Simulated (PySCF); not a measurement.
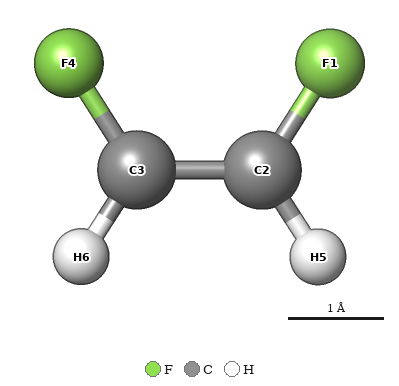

Fig. 1: The structure (ball-and-stick view, seen on its broad side; atoms are numbered from 1 in the order of the input). Bond lengths as drawn: C–C 1.32 Å, C–F 1.33 Å and C–H 1.09 Å.

## Frequency calculation of C₂H₂F₂

The run: frequency calculation of C₂H₂F₂. Method and program: PBE0/pcSseg-1 displacements along normal modes, gas phase (PySCF 2.14.0).

Some settings of this run were made unusual or wrong on purpose. The input sets isotopic masses.

Input:
```
{"job": {"xc": "PBE0", "basis": "pcSseg-1", "grid": 2, "temperatures": [298.15, 700], "conv": 1e-05, "kind": "vib", "mass_numbers": [19, 12, 12, 19, 2, 1]}, "charge": 0, "multiplicity": 1}
F      1.401298     1.013371    -0.167508
C      0.661434    -0.081232     0.004592
C     -0.660200    -0.054605    -0.000732
F     -1.353820     1.068962    -0.178840
H      1.230400    -0.994423     0.149021
H     -1.266623    -0.944110     0.138987
```

The first line tells a small driver script what to run in PySCF; the rest is the geometry in Å.

Run on 1 CPU thread, shared host.

Command:
```bash
OMP_NUM_THREADS=1 python <driver script> task.json out
```

The program's output:
```
mode    cm-1    km/mol   phi_rrr   E(+)/cm-1  E(-)/cm-1
  1    232.41     2.51      18.8      42.26      41.44
  2    487.86     0.34      -0.5      87.06      87.35
  3    661.63    16.43      -0.3     120.53     119.87
  4    774.09    27.56       9.7     139.74     139.07
  5    842.14    15.81       0.7     155.54     155.95
  6    905.62     5.91       5.7     164.05     163.16
  7   1067.63    80.19     187.1     199.99     186.72
  8   1218.10   113.73     257.7     225.39     207.05
  9   1372.73    57.71      26.5     243.99     242.63
 10   1780.48    60.63     296.7     330.33     309.49
 11   2410.46     5.67   -1169.5     393.58     477.59
 12   3252.86     7.68    1931.3     658.08     519.46
```

Outcome:

- outcome: converged
- wavenumbers, lowest and highest: 232 and 3253 cm⁻¹
- wall time: 97 s
- peak memory: 0.43 GiB

Some settings of this run were drawn to be unusual or wrong; see conv = 1e-05 and grid = 2. It converged; results that depend on the unusual settings are not reference values.

Hardware: one thread of Intel Xeon Platinum 8488C. The machine was shared with other jobs.
